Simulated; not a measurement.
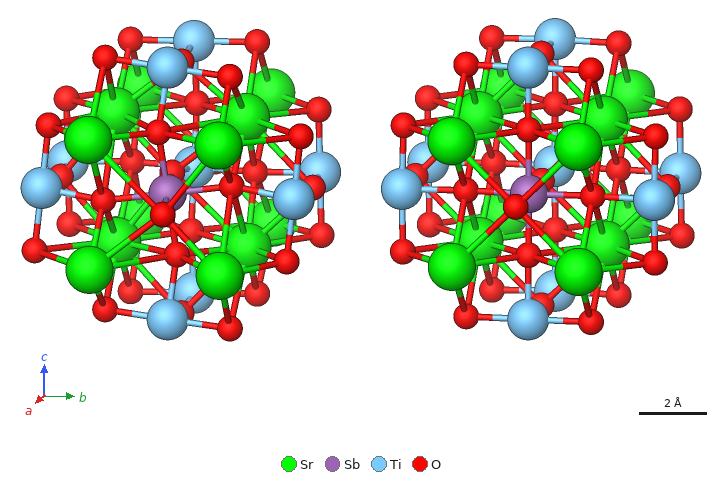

Two geometries of a defect cell of composition Sr$_{8}$SbTi$_{7}$O$_{24}$ (cell charge −1), drawn at one scale. One is the start of a relaxation, the other its converged end. Style: ball-and-stick. Shown: the atoms within 5.0 Å of the atom that moves most (axes of the cell of the calculation (origin shifted)), slightly off an axis.

Computed with DFT, PBEsol, PAW, plane waves. (plane-wave cutoff 420 eV; k-point mesh 1 × 1 × 1; mesh shifted by (0.25, 0.25, 0.25); no spin polarisation; atoms relaxed in a fixed cell; force threshold 0.03 eV/Å; at most 80 steps)

> Which one is relaxed?

The left one is the relaxed one. The atoms of the start lie slightly off their symmetric places, so part of the fall in energy undoes that. An O atom moves most: 0.36 Å along [0 −1 1]. By element the largest moves are O 0.36 Å, Sr 0.15 Å, Ti 0.06 Å, Sb 0.03 Å. The cell doesn't change. Some distances before and after: O–Sr 2.723 → 3.197 Å, O–Sr 2.750 → 3.192 Å, O–Sr 2.782 → 3.193 Å, O–Sr 2.773 → 2.518 Å. Among the angles between lasting bonds that change: Sb–O–Ti 179.4° → 159.9°, Sb–O–Ti 178.2° → 159.7°, Sr–O–Sr 178.8° → 166.2°. Over 8 geometry steps the energy falls by 0.876 eV per cell of the calculation. Largest force component: 1.8 eV/Å at the start, 0.0089 eV/Å at the end.

Limits of the set-up: the periodic images lie only 7.8 Å apart, so the values are limited by the cell's size; the cell is charged, on a uniform background, and energies carry no finite-size correction.

Cost: the PBEsol relaxation behind this (40 atoms in its input) took 5.8 s of wall time on one NVIDIA GB200 GPU, with 8 threads of Arm Neoverse V2. The command was `dft run in.yaml --threads 8 --pin off --max-ram 118750MiB --runs-dir r --events-out ev --progress --plain --backend cuda --devices 0, --max-vram 170GiB`. The host was shared, and the program was a development build.
